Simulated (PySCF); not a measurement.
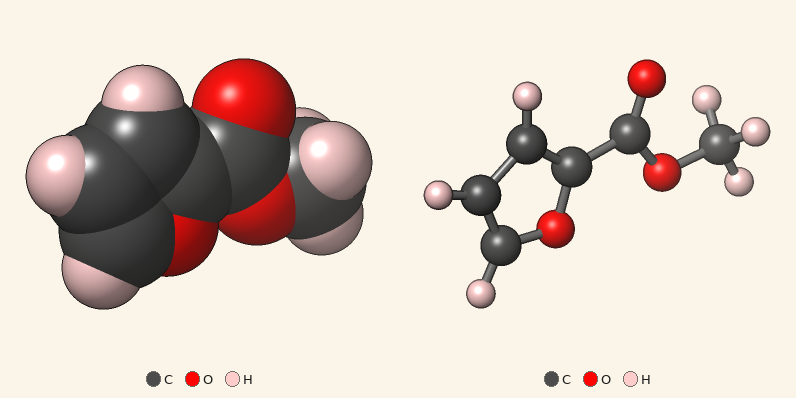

Both panels show the same species.

The geometry was computed by an optimisation with GFN2-xTB. No frequency run is at hand to confirm it as a minimum.

**Which formula does it have?**

C₆H₆O₃, 15 atoms: 6 carbon, 6 hydrogen and 3 oxygen.

**Count the bonded pairs by element.**

6 C–H, 5 C–O, 4 C–C.

**Write the SMILES.**

COC(=O)c1ccco1

**Give the symmetry (Schoenflies symbol).**

Cs.

**Name functional groups in it.**

Among them: ester.

More results for the same structure follow; atom numbers are the same in all pictures, views and colours differ.

Geometry

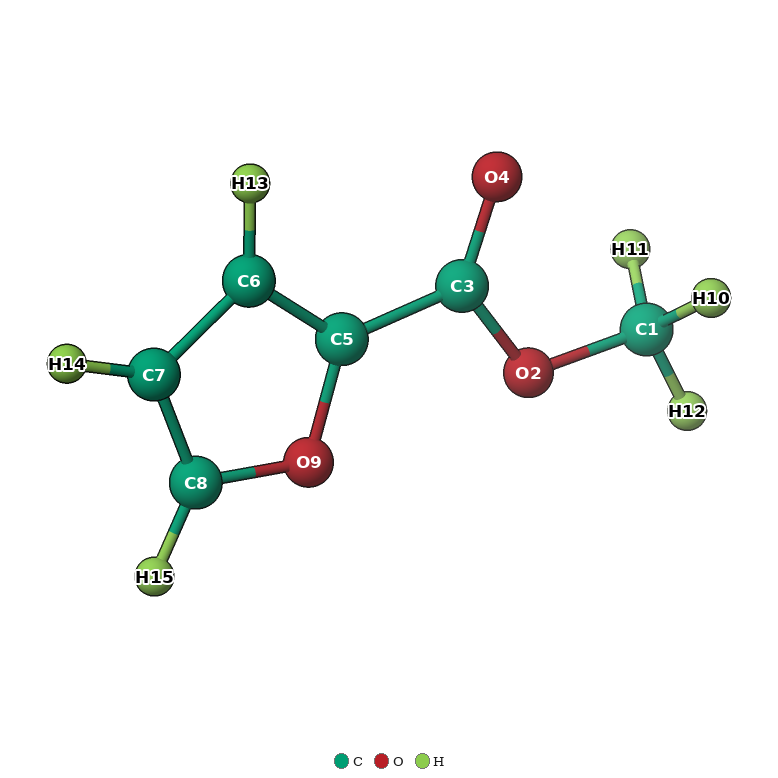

The atoms are numbered. No frequency run is at hand to confirm it as a minimum.

Give these bond angles: C1–O2–C3, O2–C1–H10, O2–C3–C5, C3–C5–C6, O4–C3–C5, C5–C6–C7, C5–O9–C8, C6–C5–O9, C6–C7–H14, C7–C6–H13, C7–C8–O9, C7–C8–H15.

| angle | degrees |
| --- | --- |
| C1–O2–C3 | 115.9 |
| O2–C1–H10 | 110.4 |
| O2–C3–C5 | 112.0 |
| C3–C5–C6 | 129.2 |
| O4–C3–C5 | 124.0 |
| C5–C6–C7 | 106.1 |
| C5–O9–C8 | 107.2 |
| C6–C5–O9 | 109.9 |
| C6–C7–H14 | 127.2 |
| C7–C6–H13 | 127.9 |
| C7–C8–O9 | 111.1 |
| C7–C8–H15 | 131.6 |

Ring current

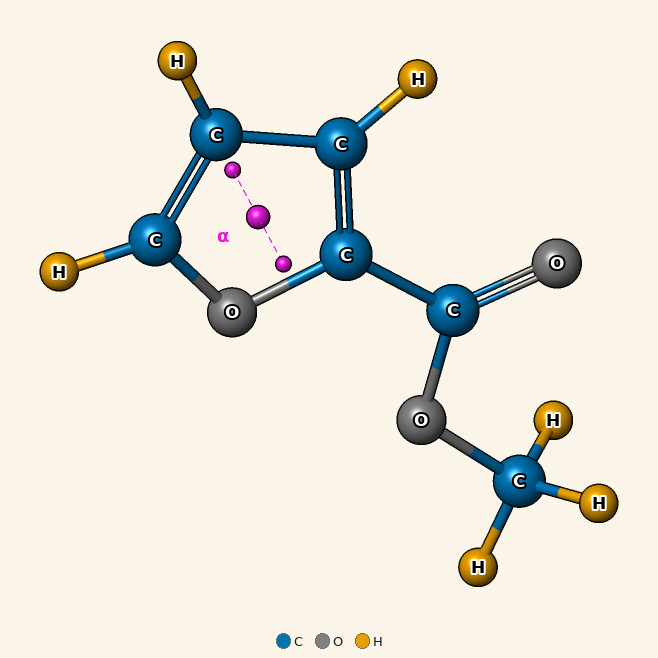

The small points mark where nucleus-independent chemical shifts (NICS) were computed: at the centre of each lettered ring and 1 Å above and below it. No frequency run is at hand to confirm it as a minimum. Method: GIAO PBE0/pcSseg-1 NMR shielding, non-relativistic, gas phase (PySCF 2.14.0).

Give NICS(0), NICS(1) and the out-of-plane component NICS(1)zz for each ring (means of the two sides).

```tsv
ring	members	NICS(0)	NICS(1)	NICS(1)zz
α	C4O	−11.9	−10.6	−26.4
```

Values in ppm.

**What do the values say about the ring currents?**

Ring α: diatropic, as in an aromatic ring. NICS is one index among several.

NMR shielding

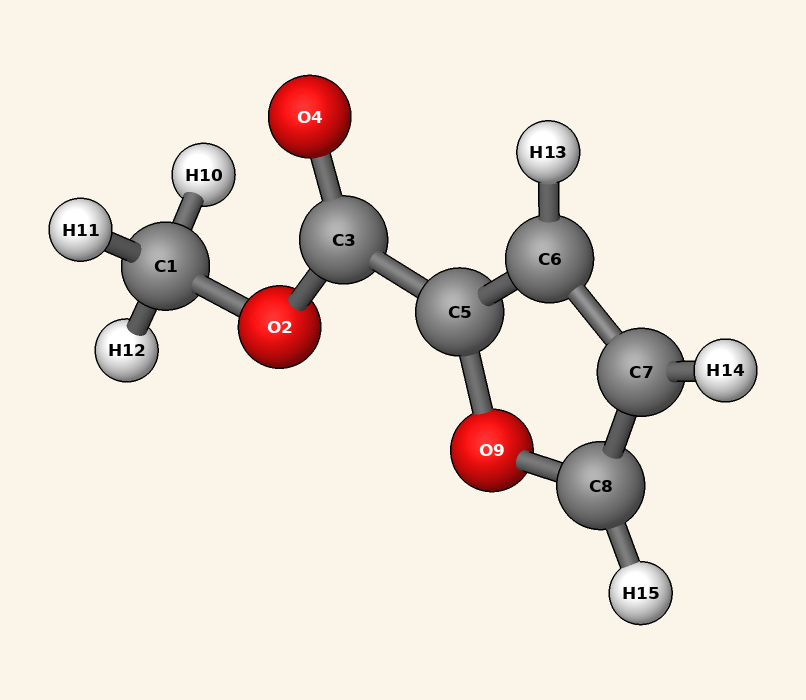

No frequency run is at hand to confirm it as a minimum. Method: GIAO PBE0/pcSseg-1 NMR shielding, non-relativistic, gas phase (PySCF 2.14.0). Principal shieldings σ11 ≤ σ22 ≤ σ33, span Ω = σ33 − σ11, skew κ = 3(σiso − σ22)/Ω.

Give the shielding tensors of the C atoms.

```json
{"atom": "C1", "σ11": "104.0", "σ22": "118.6", "σ33": "177.9", "σiso": "133.5", "Ω": "73.9", "κ": "0.61"}
{"atom": "C3", "σ11": "−72.2", "σ22": "65.8", "σ33": "71.1", "σiso": "21.6", "Ω": "143.3", "κ": "−0.93"}
{"atom": "C5", "σ11": "−30.9", "σ22": "42.2", "σ33": "94.1", "σiso": "35.1", "Ω": "125.0", "κ": "−0.17"}
{"atom": "C6", "σ11": "−29.5", "σ22": "41.3", "σ33": "165.8", "σiso": "59.2", "Ω": "195.3", "κ": "0.27"}
{"atom": "C7", "σ11": "−17.7", "σ22": "60.4", "σ33": "161.9", "σiso": "68.2", "Ω": "179.6", "κ": "0.13"}
{"atom": "C8", "σ11": "−44.3", "σ22": "45.4", "σ33": "107.8", "σiso": "36.3", "Ω": "152.1", "κ": "−0.18"}
```

Shieldings and span in ppm.

Excitation

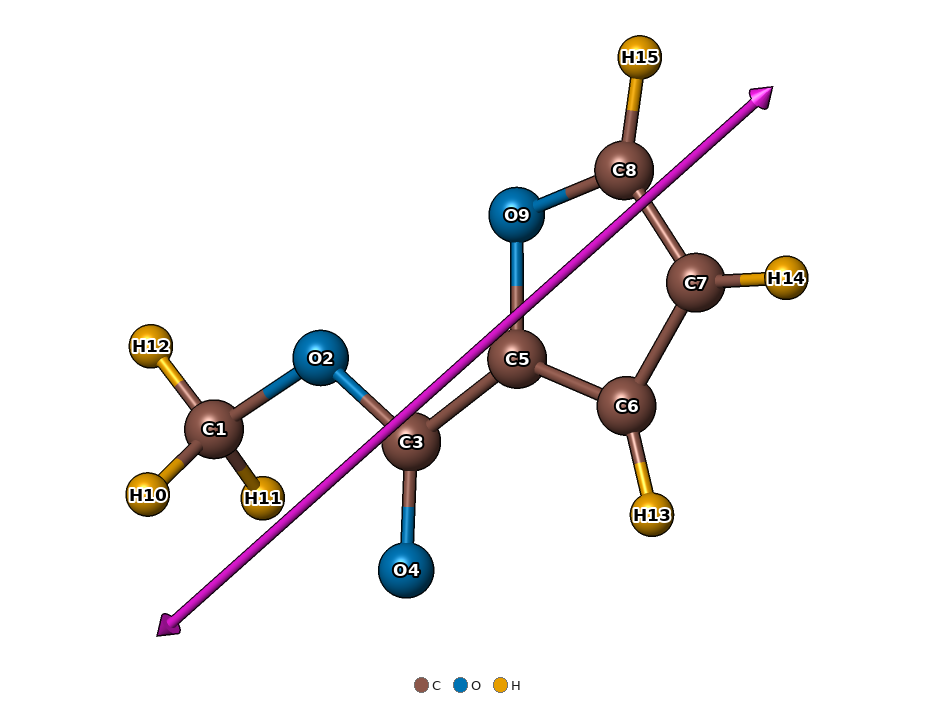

The double arrow shows the direction of the transition dipole to excited singlet state 2 (its length means nothing). No frequency run is at hand to confirm it as a minimum. Level of theory: TDDFT PBE0/def2-SVPD, vertical, gas phase, core orbitals frozen in the response (PySCF 2.14.0).

**How is the transition polarised?**

Nearly parallel to the C3–C5 bond.

**Give its energy, strength and character.**

5.27 eV (235 nm), oscillator strength 0.41, mainly HOMO → LUMO (weight 0.96); transition dipole 4.51 D.

Charges

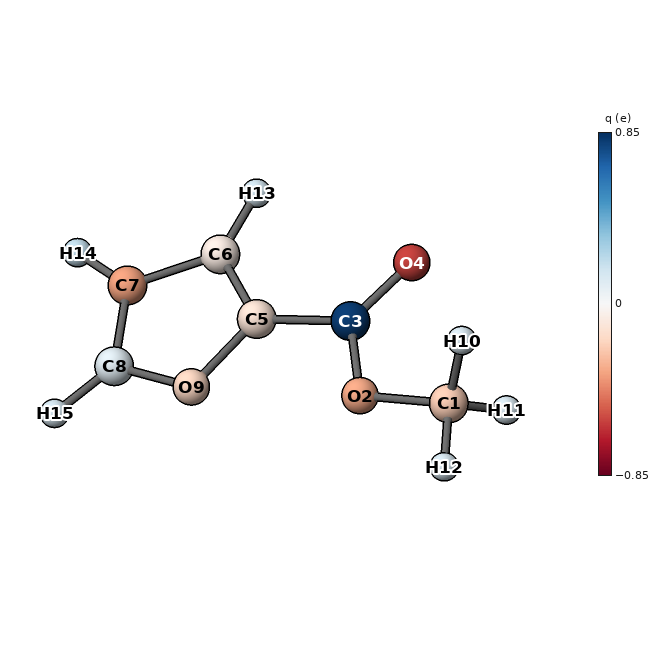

Atoms are coloured by their ESP-fitted charges. No frequency run is at hand to confirm it as a minimum. Level of theory: PBE0/pcSseg-1, gas phase (PySCF 2.14.0).

Give the ESP-fitted charges atom by atom.

```
atom  value (e)
  C1      −0.21
  O2      −0.32
  C3       0.80
  O4      −0.57
  C5      −0.11
  C6      −0.07
  C7      −0.34
  C8       0.10
  O9      −0.18
 H10       0.13
 H11       0.13
 H12       0.14
 H13       0.16
 H14       0.20
 H15       0.14
```

Wall-clock times with 15 atoms in the input: PBE0/pcSseg-1 NMR shielding, 87 s; TDDFT PBE0/def2-SVPD, 1.8 min. They ran on one thread of AMD EPYC. Each time covers all that its run computed. The hosts were shared, so the times are rough.
